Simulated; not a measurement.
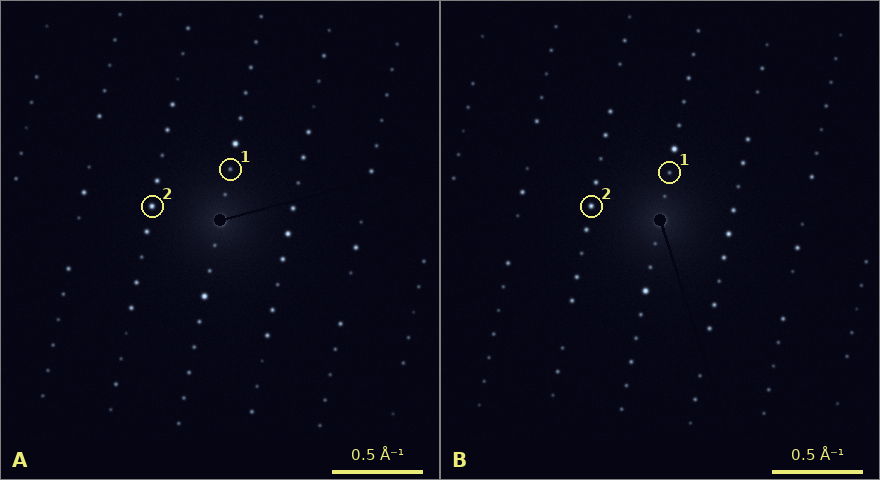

Kinematic electron diffraction patterns (300 kV, B = 0.5 Å², same scale) along [1-10] of the run's own cell, for the start and the end of one relaxation of BeSnC with DFT PBE, scalar-relativistic, plane waves, PAW. k mesh 10×10×6. The start is a generated model structure, and the relaxation ends in the nearest stationary point of its symmetry, not necessarily the ground state. Spot 1 is 0 0 -2 and spot 2 is 1 1 0 in both.

Start structure:

```
CELL_PARAMETERS angstrom
3.64859 0.00000 0.00000
0.00000 3.64859 0.00000
0.00000 0.00000 6.89828
ATOMIC_POSITIONS crystal
Be 0.50000 0.00000 0.02962
Be 0.00000 0.50000 0.97038
Sn 0.50000 0.00000 0.64087
Sn 0.00000 0.50000 0.35913
C 0.00000 0.00000 0.00000
C 0.50000 0.50000 0.00000
```

> Which pattern belongs to the start structure, and which to the relaxed one?

A is the start: its cell gives d(1) = 3.449 Å, d(2) = 2.580 Å and an angle of 90.0°. B is the relaxed structure, with d(1) = 3.709 Å (+7.5 %), d(2) = 2.551 Å (-1.1 %) and 90.0°.

> What did the relaxation do to the structure and the energy?

The volume changed by +5.1 % to 16.09 Å³ an atom; with the mean shift removed, the atoms moved by up to 0.13 Å relative to the cell; the space group stayed P4/nmm (No. 129); the free energy fell by 7.2 meV an atom. Relaxed cell: a = 3.608 Å, b = 3.608 Å, c = 7.417 Å, α = 90.00°, β = 90.00°, γ = 90.00°.

The PBE cell relaxation behind this (6 atoms in its input) needed 2.4 min on one thread of Arm Neoverse V2, with a peak memory of 0.47 GiB. The command was `dft run input.yaml --threads 1 --pin off --max-ram 2560MiB --backend cpu --events-out ev --progress --plain --runs-dir out`. The host was shared, and the program was a development build.
